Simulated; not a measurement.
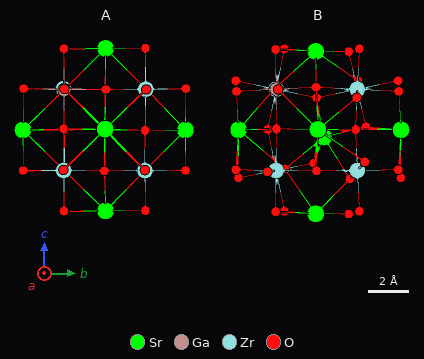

Two geometries of a defect cell of composition Sr₈GaZr₆O₂₄, drawn at one scale. One is the start of a relaxation, the other its converged end. A ball-and-stick model of the atoms within 5.8 Å of the atom that moves most (axes of the cell of the calculation), seen along the a axis.

Level of theory: DFT, PBEsol, PAW, plane waves. Settings: plane-wave cutoff 420 eV; k-point mesh 1 × 1 × 1; mesh shifted by (0.25, 0.25, 0.25); collinear spin; atoms relaxed in a fixed cell; force threshold 0.03 eV/Å; at most 80 steps.

Which geometry has the lower energy?

Structure B is the relaxed one. The atoms of the start lie slightly off their symmetric places, so part of the fall in energy undoes that. The largest moves, 0.63 Å, are those of Sr and O atoms. Largest moves by element: Sr 0.63 Å, O 0.63 Å, Ga 0.05 Å, Zr 0.04 Å. The lattice vectors keep their values. Among the contacts that change: O–Sr 2.941 → 3.604 Å, O–Sr 2.888 → 3.533 Å, O–Sr 2.903 → 3.545 Å, O–Sr 2.915 → 3.520 Å. Among the angles between lasting bonds that change: O–Sr–O 118.5° → 146.7°, O–Sr–O 119.6° → 146.8°, Zr–O–Zr 179.7° → 155.5°. The energy falls by 2.395 eV per cell of the calculation in 11 geometry steps. Largest force component: 1.5 eV/Å at the start, 0.026 eV/Å at the end. The program noted that the starting moments weren't kept.

Limits of the set-up: the periodic images lie only 8.3 Å apart, so the values are limited by the cell's size.

Run time: the PBEsol relaxation behind this (39 atoms in its input) took 23 s on one NVIDIA GB200 GPU, with 8 threads of Arm Neoverse V2. The command was `dft run in.yaml --threads 8 --pin off --max-ram 118750MiB --runs-dir r --events-out ev --progress --plain --backend cuda --devices 0, --max-vram 170GiB`. The host was shared with other jobs. The program was a development build.
